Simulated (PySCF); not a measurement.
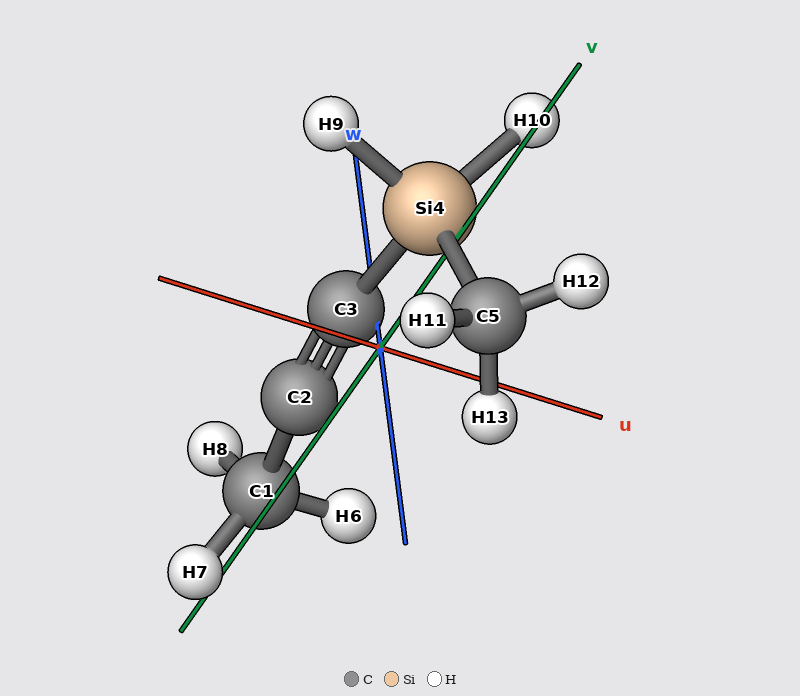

The lines u, v and w are the principal axes of the static dipole polarisability. Geometry: a frame of a GFN2-xTB molecular-dynamics simulation, not a minimum. Method: PBE0/def2-SVPD (PySCF 2.14.0).

Along which axis is the molecule most polarisable, and along which least?

Most along v (nearly parallel to the C3–Si4 bond), least along u.

Give the three principal values.

u 61.5, v 106.5, w 69.9 bohr³; mean 79.3, anisotropy 41.4 bohr³.

Time and hardware: the TDDFT PBE0/def2-SVPD run behind this (13 atoms in its input) needed 13 s (wall time) on one thread of Arm Neoverse V1, with a peak memory of 0.74 GiB. The host was shared, so the time is rough.
